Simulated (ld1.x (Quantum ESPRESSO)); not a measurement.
Run report: Tl, pseudopotential generation

Thallium (Tl, Z = 81), core [Xe] 4f14 5d10, reference valence 6s2 6p1, valence charge 3. Level asked for: ultrasoft potential, PBEsol, scalar-relativistic, made with ld1.x (Quantum ESPRESSO) 7.5.

**What the run reported**

| quantity | value |
| --- | --- |
| outcome | ended with an error |
| hardware | 1 CPU thread, shared host |

**Diagnosis**

The generator stopped with the message “chargeps: negative rho”. In words: the spherical valence density built from the smooth waves and the augmentation charge turned negative at some radius.

**Input file**
```
 &input
   title='Tl', zed=81., rel=1, dft='PBESOL', iswitch=3,
   config='[Xe] 4f14 5d10 6s2 6p1',
   nld=2, rlderiv=3.95, eminld=-3.0, emaxld=5.0, deld=0.02
 /
 &inputp
   pseudotype=3, tm=.true., lloc=-1, rcloc=3.55,
   nlcc=.true.,
   which_augfun='PSQ', rmatch_augfun_nc=.true.,
   file_pseudopw='Tl.UPF', file_wfcaegen='ae.wfc', file_wfcncgen='nc.wfc', file_beta='beta', file_chi='chi', file_wfcusgen='us.wfc'
 /
4
6S  1  0   2.00   0.00  1.60  2.05  0.0
6S  1  0   0.00   2.75  1.60  2.05  0.0
6P  2  1   1.00   0.00  3.00  3.65  0.0
6P  2  1   0.00   0.20  3.00  3.65  0.0
 &test
   configts(1)='6s2 6p1'
 /
```

Run as:
```bash
ld1.x < Tl.in > Tl.out
```

**Output**
```
     Program LD1 v.7.5
     --------------------------- All-electron run ----------------------------

     Tl
     scalar relativistic calculation

     atomic number is 81.00
     dft =PBESOL   lsd =0 sic =0 latt =0  beta=0.20 tr2=1.0E-14
     Exchange-correlation= PBESOL
                           (   1   4  10   8   0   0   0)
     mesh =1281 r(mesh) = 100.03807 a.u. xmin = -7.00 dx = 0.01250
     1 Ry =  13.60569312 eV, c = 137.03599908

     n l     nl                  e(Ry)          e(Ha)          e(eV)
     1 0     1S 1( 2.00)     -6292.1503     -3146.0751    -85609.0657
     2 0     2S 1( 2.00)     -1120.3199      -560.1599    -15242.7285
     2 1     2P 1( 6.00)      -963.5122      -481.7561    -13109.2520
     3 0     3S 1( 2.00)      -267.3969      -133.6985     -3638.1205
     3 1     3P 1( 6.00)      -222.2789      -111.1394     -3024.2584
     4 0     4S 1( 2.00)       -59.6541       -29.8270      -811.6348
     4 1     4P 1( 6.00)       -44.8671       -22.4335      -610.4476
     3 2     3D 1(10.00)      -175.5648       -87.7824     -2388.6808
     5 0     5S 1( 2.00)        -9.6313        -4.8156      -131.0403
     5 1     5P 1( 6.00)        -5.5923        -2.7961       -76.0867
     4 2     4D 1(10.00)       -27.5509       -13.7754      -374.8486
     4 3     4F 1(14.00)        -8.3845        -4.1922      -114.0769
     5 2     5D 1(10.00)        -1.1377        -0.5688       -15.4787
     6 0     6S 1( 2.00)        -0.7053        -0.3526        -9.5961
     6 1     6P 1( 1.00)        -0.1735        -0.0868        -2.3607

     final scf error:  6.2E-15 reached in  28 iterations

     Etot =  -40480.941842 Ry,  -20240.470921 Ha, -550771.272032 eV

     Ekin =   45607.732946 Ry,   22803.866473 Ha,  620524.818494 eV
     Encl = -100983.297891 Ry,  -50491.648945 Ha,-1373947.761649 eV
     Eh   =   15640.319569 Ry,    7820.159784 Ha,  212797.388400 eV
     Exc  =    -745.696466 Ry,    -372.848233 Ha,  -10145.717277 eV

     normalization and overlap integrals

     s(1S/1S) =  1.000000  <r> =   0.0163  <r2> =    0.0004  r(max) =   0.0100
     s(2S/2S) =  1.000000  <r> =   0.0688  <r2> =    0.0056  r(max) =   0.0582
     s(2P/2P) =  1.000000  <r> =   0.0624  <r2> =    0.0048  r(max) =   0.0482
     s(3S/3S) =  1.000000  <r> =   0.1776  <r2> =    0.0361  r(max) =   0.1642
     s(3P/3P) =  1.000000  <r> =   0.1793  <r2> =    0.0373  r(max) =   0.1642
     s(4S/4S) =  1.000000  <r> =   0.3917  <r2> =    0.1731  r(max) =   0.3699
     s(4P/4P) =  1.000000  <r> =   0.4177  <r2> =    0.1983  r(max) =   0.3889
     s(3D/3D) =  1.000000  <r> =   0.1625  <r2> =    0.0309  r(max) =   0.1327
     s(5S/5S) =  1.000000  <r> =   0.8766  <r2> =    0.8616  r(max) =   0.8030
     s(5P/5P) =  1.000000  <r> =   1.0074  <r2> =    1.1463  r(max) =   0.8986
     s(4D/4D) =  1.000000  <r> =   0.4399  <r2> =    0.2234  r(max) =   0.3938
     s(4F/4F) =  1.000000  <r> =   0.4677  <r2> =    0.2629  r(max) =   0.3563
     s(5D/5D) =  1.000000  <r> =   1.3912  <r2> =    2.2796  r(max) =   1.1113
     s(6S/6S) =  1.000000  <r> =   2.4730  <r2> =    6.9860  r(max) =   2.0762
     s(6P/6P) =  1.000000  <r> =   3.8063  <r2> =   17.1935  r(max) =   2.9097

     ------------------------ End of All-electron run ------------------------

     --------------------- Generating US pseudopotential ---------------------

      Generating local potential from pseudized AE potential:
      Matching radius rcloc =   3.5500

      Local pseudo, rcloc= 3.510 Estimated cut-off energy=     2.01 Ry

      Computing core charge for nlcc:

       r > 2.10 : true rho core
       r < 2.10 : rho core = a sin(br)/r    a=   2.55  b=   1.27

      Integrated core pseudo-charge :   5.60
      Wfc-us  6S rcutus= 2.025  Estimated cut-off energy=    10.73 Ry
      Wfc-us  6S rcutus= 2.025  Estimated cut-off energy=    16.72 Ry
      Wfc-us  6P rcutus= 3.690  Estimated cut-off energy=     5.70 Ry
      Wfc-us  6P rcutus= 3.690  Estimated cut-off energy=     7.03 Ry

     Q pseudized with Bessel functions
     Expected ecutrho=      75.0933 due to l1=  0   l2=  1

 %%%%%%%%%%%%%%%%%%%%%%%%%%%%%%%%%%%%%%%%%%%%%%%%%%%%%%%%%%%%%%%%%%%%%%%%%%%%%%
     Error in routine chargeps (1):
     negative rho
 %%%%%%%%%%%%%%%%%%%%%%%%%%%%%%%%%%%%%%%%%%%%%%%%%%%%%%%%%%%%%%%%%%%%%%%%%%%%%%

     stopping ...
```

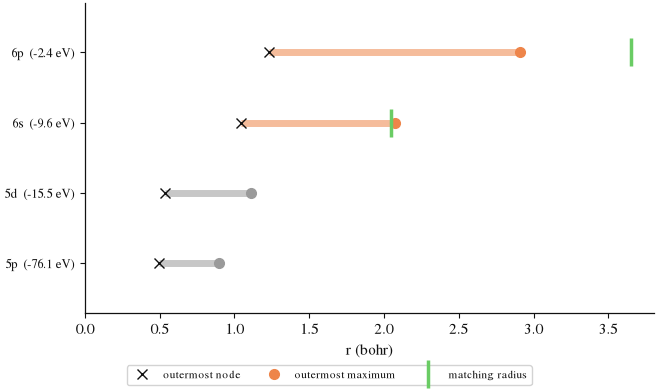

Fig. 1: Outer shells of the all-electron reference atom: each bar runs from the outermost node (or the nucleus) to the outermost maximum of u(r); the tick is the radius chosen for the pseudo-wave. Shells without a tick have no pseudo-wave of their own. Levels, nodes and maxima are from ld1.x, scalar-relativistic.

- Radii against the shells: 6s: 2.05 bohr, between node and maximum; 6p: 3.65 bohr, outside the maximum.

Timing: the calculation behind this lasted 0.22 s of wall time on one thread (processor not recorded).
